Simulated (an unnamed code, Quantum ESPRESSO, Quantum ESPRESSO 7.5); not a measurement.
## 1T-SnF2, 1 layer: biaxial strain by an ASE script

How do the band edges of 1T-SnF2, 1 layer move against the vacuum when the sheet is stretched?

Method: plane-wave DFT, PBE, GBRV ultrasoft pseudopotentials (geometry by the unnamed code with PAW datasets; geometry under PBE), in Quantum ESPRESSO 7.5.

## Step 1: The starting structure

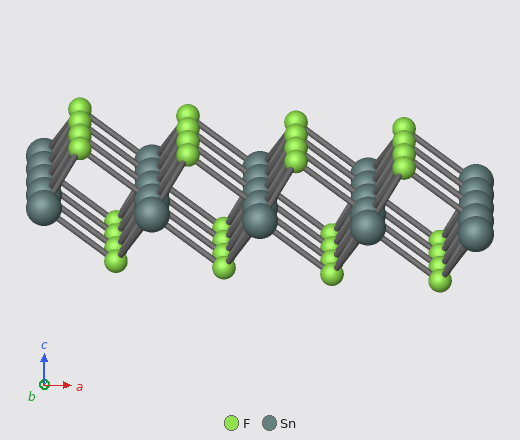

Start, viewed nearly edge on; fluorine green, tin teal. 4×4×1 cells are drawn. Some periodic images of atoms are drawn too.

The cell holds 3 atoms: 2 F and 1 Sn. Its edges and angles: a = 2.659 Å, b = 2.659 Å, c = 17.275 Å, α = 90.0°, β = 90.0°, γ = 120.0°. It derives from SnF2. Vacuum lies along c.

This sheet is a model structure: its symmetry is held, and its stability is not tested here.

## Step 2: Geometry from the unnamed code

A relaxation in the unnamed code fixes the structure of this slab for the runs on it.

input.yaml

```yaml
crystal:
  lattice:
    - [2.658653, 0.0, 0.0]
    - [-1.3293265, 2.3024610378, 0.0]
    - [0.0, 0.0, 17.2749637288]
  atoms:
    - { symbol: F, position: [0.6666666667, 0.3333333333, 0.4341543124] }
    - { symbol: Sn, position: [0.0, 0.0, 0.5] }
    - { symbol: F, position: [0.3333333333, 0.6666666667, 0.5658456876] }
kpoints:
  mp_grid: { grid: [12, 12, 1] }
hamiltonian:
  xc: pbe
scf:
  occupations: { method: fermi_dirac, width: 0.05 }
  convergence: { dr2_threshold: 1.0e-08 }
efield:
  axis: 3
  dipole_correction: true
  ramp_position: 0.97
  ramp_width: 0.04
relax:
  f_tol: 0.01
  cell: { fix: [c, alpha, beta] }
output:
  write_potential: true
  write_density: true
  volumetric_format: npy
```

On the command line:

```bash
dft run input.yaml --threads 2 --pin off --max-ram 4096MiB --backend cpu --events-out ev --progress --plain --runs-dir out
```

Numbers of over 12 decimals in the logs are rounded to 6 here.

The program printed:

```text
Warning: relax.cell: scf.convergence.dr2_threshold = 1e-8 eV is looser than the 3e-10 eV advised for a relaxation that steers and ends on the stress (1e-10 eV for each atom of the cell: 3). What an SCF threshold leaves in a stress goes as its square root, and in the free energy as the threshold itself, and one threshold admits the most on a small cell: [figures from the program's tests cut] Set scf.convergence.dr2_threshold to 3e-10 eV or tighter. The threshold is an SCF's pass mark: one that does not reach it within its budget of iterations ends unconverged, or closes short of it on a stop that the run arms, and scf.convergence.dr2_threshold's page says what that costs each kind of run
Engine: dft, aarch64-unknown-linux-gnu
Pseudopotentials: kind: paw
Pseudopotential: F, paw, valence charge 7, recommended cutoff 420 eV (normal), F.paw
Pseudopotential: Sn, paw, valence charge 14, recommended cutoff 420 eV (normal), Sn.paw
Functional definition: PBE
  parameter kappa = 0.804
  parameter beta = 0.066725
  exchange = pbe_x(kappa = kappa, mu = beta*pi^2/3)
  correlation = pbe_c(beta = beta)
Crystal: 3 atoms, lattice volume = 105.748 Å³
Basis set: ecut = 420 eV, 2103 PW (Γ), exchange–correlation on 36×36×240 points (8 copies of the dense FFT grid, shifted against one another)
Bands: 18, of which v1, the nominal top of the filled ones, is band 14 counted from 1 (13 counted from 0)
Symmetry: 6 space group operations
k-points: 19 of 144 (time reversal used)
Non-local potential: F, projectors of the file, l = 0: 2, l = 1: 2, l = 2: 1
Non-local potential: Sn, projectors of the file, l = 0: 2, l = 1: 2, l = 2: 2, l = 3: 2
PAW form: soft (Blöchl's): semilocal exchange-correlation on the pseudo side does not see the compensation charge
PAW one-centre angular grid: F, 110 points (default); XC on 64 Gauss nodes
PAW one-centre angular grid: Sn, 590 points (default); XC on 64 Gauss nodes
Initial density: superposition of atomic densities (neutral atoms: chi_scale 0, normalization atom), corrected by the library's trained network
Initial wavefunctions: pseudopotential atomic-orbital guess
Functional: x = pbe(κ = 0.804, μ = 0.219515), c = pbe(β = 0.066725)
SCF iter   1: F=—  HF=-7629.862867 eV  |F-HF|=—  |Δ(HF+E_count)|=         —  Δρ=1.11e-2  dr2=7.23e-1  ethr=1.77e-3  p=-0.001 e·Å  D=-1.25e-3 V/Å  ΔV_dip=0.02 eV  dr2_dipole=7.78e-4  V_vac-E_F(+/−)=0.07/0.04 eV  ⟨swp⟩=11.1  Hψ=2645  notcnv=0
efield: sawtooth ramp at fractional position 0.9700 (set: `efield.ramp_position`, or a place that a band, a saddle search or an elastic batch's reference lends), width 0.0400; the density the first Hamiltonian is built on has a dipole p = -0.001 e·Å; the dipole correction subtracts the counter field D = -1.25e-3 V/Å, which shifts the + side's vacuum level by +0.02 eV against the − side's; the planar-averaged density in the ramp window peaks in size at 8.8e-5 e/Å³
preconditioner: auto → LDOS  [insulator: Δε(μ)=0.233 eV  Ē_g=21.973 eV  σ=0.050 eV  W_gap=0.82  n_scr=12 (ndim 8)  ℏωp=19.1 eV  f_vac=0.715  D(μ)=0.43/eV (n_scr^D=4)  ε∞_Penn≈1.8  β→1.0]
SCF iter   2: F=—  HF=-7629.828552 eV  |F-HF|=—  |Δ(HF+E_count)|=   3.43e-2  Δρ=1.08e-2  dr2=8.83e-2  ethr=1.77e-3  p=-0.001 e·Å  D=-1.38e-3 V/Å  ΔV_dip=0.02 eV  dr2_dipole=7.31e-7  V_vac-E_F(+/−)=1.18/1.16 eV  ⟨swp⟩=4.6  Hψ=965  notcnv=0
SCF iter   3: F=—  HF=-7629.804789 eV  |F-HF|=—  |Δ(HF+E_count)|=   2.38e-2  Δρ=2.79e-3  dr2=2.29e-2  ethr=3.15e-4  p=0.004 e·Å  D=7.70e-3 V/Å  ΔV_dip=-0.13 eV  dr2_dipole=4.29e-5  V_vac-E_F(+/−)=2.47/2.60 eV  ⟨swp⟩=4.6  Hψ=1004  notcnv=0
SCF iter   4: F=—  HF=-7629.797718 eV  |F-HF|=—  |Δ(HF+E_count)|=   7.07e-3  Δρ=6.37e-4  dr2=3.59e-3  ethr=8.18e-5  p=0.002 e·Å  D=3.79e-3 V/Å  ΔV_dip=-0.07 eV  dr2_dipole=8.00e-6  V_vac-E_F(+/−)=1.90/1.96 eV  ⟨swp⟩=3.5  Hψ=581  notcnv=0
SCF iter   5: F=—  HF=-7629.797707 eV  |F-HF|=—  |Δ(HF+E_count)|=   1.09e-5  Δρ=2.28e-4  dr2=4.64e-4  ethr=1.28e-5  p=0.001 e·Å  D=1.29e-3 V/Å  ΔV_dip=-0.02 eV  dr2_dipole=1.06e-6  V_vac-E_F(+/−)=1.58/1.60 eV  ⟨swp⟩=3.9  Hψ=636  notcnv=0
SCF iter   6: F=—  HF=-7629.798053 eV  |F-HF|=—  |Δ(HF+E_count)|=   3.46e-4  Δρ=1.65e-4  dr2=2.62e-5  ethr=1.66e-6  p=0.000 e·Å  D=6.45e-5 V/Å  ΔV_dip=-0.00 eV  dr2_dipole=2.32e-8  V_vac-E_F(+/−)=1.40/1.40 eV  ⟨swp⟩=3.7  Hψ=714  notcnv=0
SCF iter   7: F=—  HF=-7629.798074 eV  |F-HF|=—  |Δ(HF+E_count)|=   2.12e-5  Δρ=3.39e-5  dr2=7.51e-7  ethr=9.36e-8  p=-0.000 e·Å  D=-1.48e-6 V/Å  ΔV_dip=0.00 eV  dr2_dipole=3.39e-9  V_vac-E_F(+/−)=1.38/1.38 eV  ⟨swp⟩=2.6  Hψ=713  notcnv=0
SCF iter   8: F=—  HF=-7629.798075 eV  |F-HF|=—  |Δ(HF+E_count)|=   2.14e-7  Δρ=7.94e-6  dr2=2.06e-7  ethr=2.68e-9  p=-0.000 e·Å  D=-3.48e-5 V/Å  ΔV_dip=0.00 eV  dr2_dipole=7.52e-9  V_vac-E_F(+/−)=1.38/1.38 eV  ⟨swp⟩=3.3  Hψ=809  notcnv=0
SCF iter   9: F=—  HF=-7629.798075 eV  |F-HF|=—  |Δ(HF+E_count)|=   2.04e-7  Δρ=2.35e-6  dr2=1.78e-8  ethr=7.36e-10  p=-0.000 e·Å  D=-3.91e-6 V/Å  ΔV_dip=0.00 eV  dr2_dipole=9.01e-13  V_vac-E_F(+/−)=1.38/1.38 eV  ⟨swp⟩=2.8  Hψ=574  notcnv=0
SCF iter  10: F=-7629.798075 eV  HF=-7629.798075 eV  |F-HF|=4.27e-10  |Δ(HF+E_count)|=   5.98e-8  Δρ=7.46e-7  dr2=3.97e-10  ethr=3.57e-11  p=0.000 e·Å  D=7.18e-7 V/Å  ΔV_dip=-0.00 eV  dr2_dipole=1.63e-11  V_vac-E_F(+/−)=1.38/1.38 eV  ⟨swp⟩=11.4  Hψ=2760  notcnv=0
SCF 1 converged in 10 iterations: F = -7629.798075 eV  dr2 = 3.97e-10
  greatest PAW one-centre occupation: 0.999 electrons in one spin orbital (limit 2), on the Sn atom at site 1 (counted from 0), in its partial waves of l = 2
relax step   1: F+E_penalty+E_count = -7629.79807480 eV  Δ(F+E_penalty+E_count) = +0.000e0 eV  max|allowed force component| = 1.580e1 eV/Å  Δτ_max = 0.0000 Å  P = +55.219 GPa  Ω = 105.748 Å³  fix = [c, alpha, beta]  reactions: c +54.446 GPa  (10 SCF iters, accepted)
Crystal: 3 atoms, lattice volume = 111.388 Å³
Basis set: ecut = 420 eV, 2163 PW (Γ), exchange–correlation on 36×36×240 points (8 copies of the dense FFT grid, shifted against one another)
Initial density: handed on by an earlier stage of this run
Initial wavefunctions: those handed on with the density
iter 1 solved again at ethr=1.66e-3 eV; its pass at ethr=3.10e-3 eV (dr2=4.66e-1 eV) is discarded
SCF iter   1: F=—  HF=-7635.931504 eV  |F-HF|=—  |Δ(HF+E_count)|=         —  Δρ=2.35e-2  dr2=4.69e-1  ethr=1.66e-3  p=-0.000 e·Å  D=-3.32e-6 V/Å  ΔV_dip=0.00 eV  dr2_dipole=9.43e-10  V_vac-E_F(+/−)=3.29/3.29 eV  ⟨swp⟩=1.2  Hψ=2589  notcnv=0
[...]
relax step  19: F+E_penalty+E_count = -7641.64640740 eV  Δ(F+E_penalty+E_count) = -7.294e-2 eV  max|allowed force component| = 1.307e-2 eV/Å  Δτ_max = 0.0000 Å  P = +0.269 GPa  Ω = 221.076 Å³  fix = [c, alpha, beta]  reactions: c -0.020 GPa  stress off target by 4.13e-1 GPa on what of the cell is left free  SCF on the basis re-selected at this cell (its energy is not comparable with the rows above)  (7 SCF iters)
relax step  20: F+E_penalty+E_count = -7641.65067072 eV  Δ(F+E_penalty+E_count) = -4.263e-3 eV  max|allowed force component| = 5.508e-2 eV/Å  Δτ_max = 0.0551 Å  P = +0.188 GPa  Ω = 226.172 Å³  energy of the carried Pulay correction = -3.835e-3 eV  fix = [c, alpha, beta]  reactions: c +0.080 GPa  (7 SCF iters, accepted)
relax step  21: F+E_penalty+E_count = -7641.65036391 eV  Δ(F+E_penalty+E_count) = +3.068e-4 eV  max|allowed force component| = 1.631e-2 eV/Å  Δτ_max = 0.0070 Å  P = -0.036 GPa  Ω = 228.302 Å³  energy of the carried Pulay correction = -5.690e-3 eV  fix = [c, alpha, beta]  reactions: c -0.014 GPa  (8 SCF iters, accepted)
relax step  22: F+E_penalty+E_count = -7641.65063538 eV  Δ(F+E_penalty+E_count) = -2.715e-4 eV  max|allowed force component| = 2.050e-4 eV/Å  Δτ_max = 0.0036 Å  P = +0.003 GPa  Ω = 228.099 Å³  energy of the carried Pulay correction = -5.506e-3 eV  fix = [c, alpha, beta]  reactions: c +0.008 GPa  (6 SCF iters, accepted)
iter 1 solved again at ethr=7.48e-8 eV; its pass at ethr=3.10e-3 eV (dr2=2.10e-5 eV) is discarded
SCF iter   1: F=—  HF=-7641.656265 eV  |F-HF|=—  |Δ(HF+E_count)|=         —  Δρ=1.68e-4  dr2=9.37e-6  ethr=7.48e-8  p=-0.000 e·Å  D=-4.28e-6 V/Å  ΔV_dip=0.00 eV  dr2_dipole=5.36e-10  V_vac-E_F(+/−)=4.89/4.89 eV  ⟨swp⟩=3.5  Hψ=2982  notcnv=0
efield: sawtooth ramp at fractional position 0.9700 (set: `efield.ramp_position`, or a place that a band, a saddle search or an elastic batch's reference lends), width 0.0400; the density the first Hamiltonian is built on has a dipole p = -0.000 e·Å; the dipole correction subtracts the counter field D = -4.28e-6 V/Å, which shifts the + side's vacuum level by +0.00 eV against the − side's; the planar-averaged density in the ramp window peaks in size at 7.7e-8 e/Å³
preconditioner: auto → Resta (q_TF=auto, 1.923 Å⁻¹)  ε∞=1.5  [insulator: Δε(μ)=2.435 eV  Ē_g=17.715 eV  σ=0.050 eV  W_gap=1.00  n_scr=28 (ndim 8)  ℏωp=13.0 eV  f_vac=0.743  D(μ)=0.00/eV (n_scr^D=0)  ε∞_Penn≈1.5  vacuum switching on, ρ_ref=2.3e-2 e/Å³]
SCF iter   2: F=—  HF=-7641.656480 eV  |F-HF|=—  |Δ(HF+E_count)|=   2.15e-4  Δρ=7.38e-5  dr2=3.96e-6  ethr=3.35e-8  p=0.000 e·Å  D=5.71e-6 V/Å  ΔV_dip=-0.00 eV  dr2_dipole=6.46e-10  V_vac-E_F(+/−)=4.89/4.89 eV  ⟨swp⟩=2.0  Hψ=608  notcnv=0
SCF iter   3: F=—  HF=-7641.656554 eV  |F-HF|=—  |Δ(HF+E_count)|=   7.37e-5  Δρ=4.16e-5  dr2=7.46e-7  ethr=1.41e-8  p=-0.000 e·Å  D=-5.81e-6 V/Å  ΔV_dip=0.00 eV  dr2_dipole=9.04e-10  V_vac-E_F(+/−)=4.89/4.89 eV  ⟨swp⟩=2.0  Hψ=461  notcnv=0
SCF iter   4: F=—  HF=-7641.656589 eV  |F-HF|=—  |Δ(HF+E_count)|=   3.52e-5  Δρ=3.68e-6  dr2=1.85e-8  ethr=2.66e-9  p=0.000 e·Å  D=6.85e-6 V/Å  ΔV_dip=-0.00 eV  dr2_dipole=9.89e-10  V_vac-E_F(+/−)=4.89/4.89 eV  ⟨swp⟩=2.0  Hψ=628  notcnv=0
SCF iter   5: F=—  HF=-7641.656589 eV  |F-HF|=—  |Δ(HF+E_count)|=   3.30e-7  Δρ=2.59e-6  dr2=1.44e-8  ethr=3.57e-11  p=-0.000 e·Å  D=-6.43e-6 V/Å  ΔV_dip=0.00 eV  dr2_dipole=1.09e-9  V_vac-E_F(+/−)=4.89/4.89 eV  ⟨swp⟩=11.8  Hψ=2486  notcnv=0
SCF iter   6: F=-7641.656590 eV  HF=-7641.656590 eV  |F-HF|=6.40e-10  |Δ(HF+E_count)|=   1.63e-7  Δρ=1.78e-7  dr2=4.38e-11  ethr=3.57e-11  p=0.000 e·Å  D=4.15e-7 V/Å  ΔV_dip=-0.00 eV  dr2_dipole=5.85e-14  V_vac-E_F(+/−)=4.89/4.89 eV  ⟨swp⟩=7.6  Hψ=2281  notcnv=0
SCF 23 converged in 6 iterations: F = -7641.656590 eV  dr2 = 4.38e-11
relax step  23: F+E_penalty+E_count = -7641.65658954 eV  Δ(F+E_penalty+E_count) = -5.954e-3 eV  max|allowed force component| = 8.402e-5 eV/Å  Δτ_max = 0.0000 Å  P = +0.014 GPa  Ω = 228.099 Å³  fix = [c, alpha, beta]  reactions: c -0.001 GPa  stress off target by 2.21e-2 GPa on what of the cell is left free  SCF on the basis re-selected at this cell (its energy is not comparable with the rows above)  (6 SCF iters)
basis re-selected at this cell: Δ(F+E_penalty+E_count) = -5.954e-3 eV, ΔP = +0.011 GPa vs the last step (what re-selecting the basis moved, of the pressure what is left beyond the Pulay correction that the steps carried, after the strain that the cell walked since its last selection, with what the two solves' SCF thresholds leave and, on support functions, any second-order correction that the steps lacked; it is no m [...]
WARN: The output density's exchange-correlation potential varies sharply where the density is thin. Do not read a vacuum level from v_tot or v_xc, or from such a field of the output density. On a cell that repeats whose density bears no net charge and no dipole along the vacuum's axis use v_es (v_loc + v_h of the components); under efield.dipole_correction with no amplitude use v_es + v_field, which holds any externa [...]
SCF converged after 6 iterations
Free energy (F): -7641.656590 eV
Harris-Foulkes:  -7641.656590 eV  (|F-HF|=6.40e-10)
Internal energy: -7641.656590 eV  (E = F + TS)
E sigma→0 (E₀):  -7641.656590 eV
Fermi energy:    -2.284743 eV
Dipole field:    D = 0.000000 V/Å  (p = 0.000000 e·Å, saw-weighted, corrected)
Work function:   Φ+ = 4.8899 eV   Φ− = 4.8900 eV
Levels:          The Fermi level and band energies are counted from a zero that moves with the ramp; work functions are not
--- Per-component energies (eV) ---
  E_band       = -438.875407
  E_kinetic    = 595.257558
  E_local      = -12897.909342  (includes V_loc(G=0)·N_el)
  E_nonlocal   = 113.158322
  E_hartree    = 6263.928512
  E_xc         = -543.097866
  E_vxc        = -300.860347  (∫ρ·V_xc dr)
  E_paw        = -4530.481142  (= ΣΔE_a)
  E_vpaw       = -476.382267  (= ΣTr[D̂ρ^β])
  E_aug_tail   = 0.004074  (compensation charges beyond the density's cutoff)
  E_efield     = 0.000000  (sawtooth field / dipole correction)
  E_vefield    = -0.000001  (∫n·V_field dr)
  E_ewald      = 3357.483296
  E_smearing   = -0.000000  (= −TS)
  E_closure    = -0.000000  (closes the sum)
  Σ components = -7641.656590   (vs F -7641.656590, Δ=0.00e0)
--- Forces (eV/Å), atoms counted from 1 ---
  atom   1  F      0.00000000    -0.00000000     0.00008249
  atom   2  Sn    -0.00000000     0.00000000     0.00000156
  atom   3  F     -0.00000000     0.00000000    -0.00008401
  max |Σ_I F_I| component: 3.39e-8 eV/Å
--- Stress (GPa, compression-positive) ---
        0.022085       0.000000      -0.000000
        0.000000       0.022085       0.000000
       -0.000000       0.000000      -0.001095
  P = ⅓ Tr σ = 0.0144 GPa (0.144 kbar)
--- Band table (eV; the first three rows and the last of 19) ---
  k-point 0: bands = [... 10 lower, -6.9840, -6.9840, -6.4525, -5.5793, -1.0984, 2.1929, 2.7140, 2.8843]
  k-point 1: bands = [... 10 lower, -6.8787, -6.8591, -6.4167, -5.4365, -1.0024, 2.1859, 2.6953, 2.8020]
  k-point 2: bands = [... 10 lower, -6.8097, -6.7544, -6.3598, -5.0723, -0.7401, 1.8824, 2.7221, 3.0468]
  k-point 18: bands = [... 10 lower, -7.1506, -6.3413, -6.3413, -3.5334, 0.8919, 1.7231, 1.7231, 5.5454]
--- Relaxed structure (19 steps of the walk, 19 accepted, 4 SCFs on fresh bases) ---
  F+E_penalty+E_count = -7641.65658954 eV   max|allowed force component| = 8.402e-5 eV/Å   (the final SCF, on the basis selected at the relaxed cell)
  cell:  # Å, volume = 228.0986 Å³
    - [3.904698, 0, 0]
    - [-1.952349, 3.381568, 0]
    - [0, 0, 17.2749637288]
  atoms:
    - { symbol: F, position: [0.666667, 0.333333, 0.444494] }
    - { symbol: Sn, position: [0, 0, 0.500000] }
    - { symbol: F, position: [0.333333, 0.666667, 0.555506] }
```

Run time: 48 s. Hardware: 2 threads of Arm Neoverse V2, shared host; peak memory 0.43 GiB; 94 s of CPU time.

The steps of the relaxation (22 of 23):

| step | energy less that of the first step (eV) | largest force component (eV/Å) | pressure (GPa) | volume (Å³) |
| --- | --- | --- | --- | --- |
| 1 | 0.0000 | 15.7978 | 55.22 | 105.75 |
| 2 | -5.9831 | 8.2371 | 29.43 | 111.39 |
| 3 | -8.6698 | 2.6344 | 13.50 | 116.80 |
| 4 | -9.5661 | 1.0443 | 6.58 | 127.88 |
| 5 | -9.9549 | 0.1881 | 1.75 | 139.46 |
| 6 | -10.0006 | 0.0474 | -1.10 | 148.17 |
| 7 | -10.0060 | 0.0001 | -0.53 | 146.46 |
| 8* | -10.5589 | 0.0125 | 3.67 | 146.46 |
| 9 | -10.9172 | 0.0572 | 2.67 | 159.17 |
| 10 | -11.1597 | 0.1893 | 1.30 | 172.13 |
| 11 | -11.2754 | 0.2007 | -0.09 | 185.54 |
| 13 | -11.2851 | 0.0252 | -0.12 | 190.30 |
| 14 | -11.2846 | 0.0003 | -0.22 | 190.63 |
| 15* | -11.5868 | 0.0018 | 1.53 | 190.63 |
| 16 | -11.7328 | 0.0071 | 0.90 | 204.77 |
| 17 | -11.7777 | 0.0274 | 0.02 | 219.34 |
| 18 | -11.7754 | 0.0086 | -0.06 | 221.08 |
| 19* | -11.8483 | 0.0131 | 0.27 | 221.08 |
| 20 | -11.8526 | 0.0551 | 0.19 | 226.17 |
| 21 | -11.8523 | 0.0163 | -0.04 | 228.30 |
| 22 | -11.8526 | 0.0002 | 0.00 | 228.10 |
| 23* | -11.8585 | 0.0001 | 0.01 | 228.10 |

Relaxation steps marked * repeat the geometry before them on a plane-wave basis chosen anew for their cell, so energy and pressure can jump there. Other such steps can lie between the rows shown.

Forces are held to the 6 operations that the run works with; a distortion that breaks them can't arise in this run.

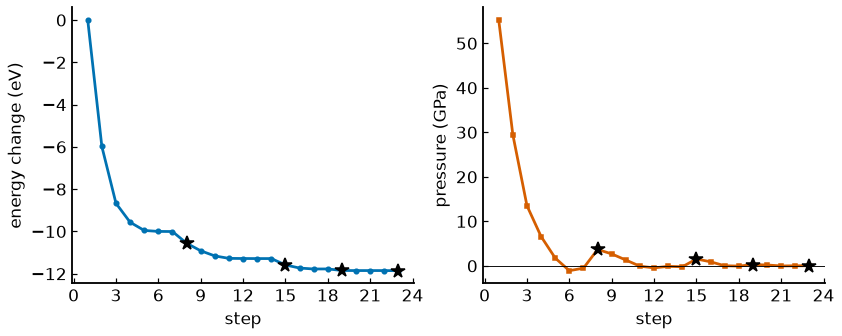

Energy and pressure along the relaxation. Stars mark steps on a basis chosen anew.

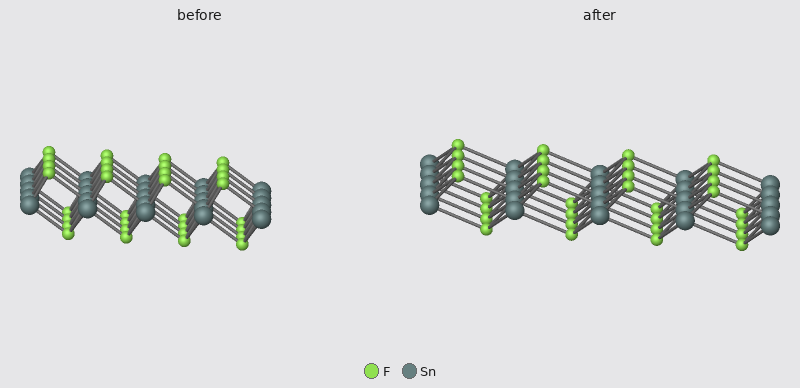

The structure before and after the relaxation, drawn at the same scale.

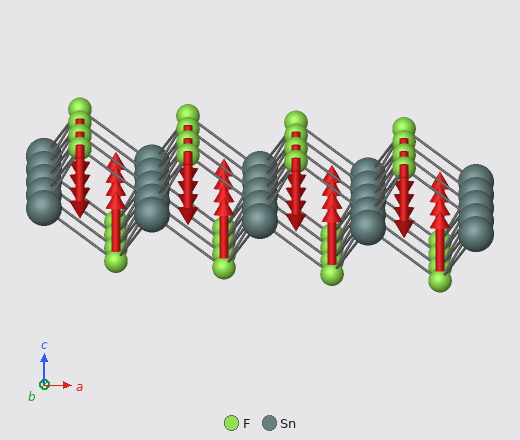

Displacements in the relaxation, exaggerated, measured against the changing cell; the longest in the cell stands for 0.18 Å. 4×4×1 cells are drawn. Some periodic images of atoms are drawn too.

| cell as run | before | after | change |
| --- | --- | --- | --- |
| a (Å) | 2.659 | 3.905 | +46.9 % |
| b (Å) | 2.659 | 3.905 | +46.9 % |

The atoms that moved most (Å, along periodic axes as changes of fractional coordinates times the final cell, across vacuum about the mean position):

| atom | dx | dy | dz | length |
| --- | --- | --- | --- | --- |
| F1 | 0.000 | 0.000 | 0.179 | 0.179 |
| F3 | 0.000 | 0.000 | -0.179 | 0.179 |

The relaxed structure:

```cif
data_structure
_symmetry_space_group_name_H-M 'P 1'
_symmetry_Int_Tables_number 1
_cell_length_a 3.9047
_cell_length_b 3.9047
_cell_length_c 17.2750
_cell_angle_alpha 90.000
_cell_angle_beta 90.000
_cell_angle_gamma 120.000
_cell_volume 228.10
loop_
_atom_site_label
_atom_site_type_symbol
_atom_site_fract_x
_atom_site_fract_y
_atom_site_fract_z
_atom_site_occupancy
F1 F 0.66667 0.33333 0.44449 1
Sn2 Sn 0.00000 0.00000 0.50000 1
F3 F 0.33333 0.66667 0.55551 1
```

Numbers from this step:

| Property | Result |
| --- | --- |
| free energy | -7641.6566 eV |
| Fermi energy | -2.285 eV |
| gap by band count | 2.435 eV |
| symmetry operations | 6 |
| dipole along the normal | 1.39e-7 e·Å |
| vacuum level at the upper face over a Fermi level inside the gap | 4.890 eV |
| vacuum level at the lower face over a Fermi level inside the gap | 4.890 eV |

(Part 1 of 2 ends here.)

[Logs are printed without paths, hosts, clocks, repeated set-up lines and the standing remarks that a program may print on its own settings, such as how far it seeks lower states.]

[Hosts, paths, dates, database ids (printed as entryN), source tags and the programs' standing remarks are cut or masked in the printed files.]

[Maps of the electrostatic potential energy from the unnamed code leave out the sawtooth potential of an applied field or a dipole correction, so their vacuum need not be flat; planar profiles and work functions include it.]
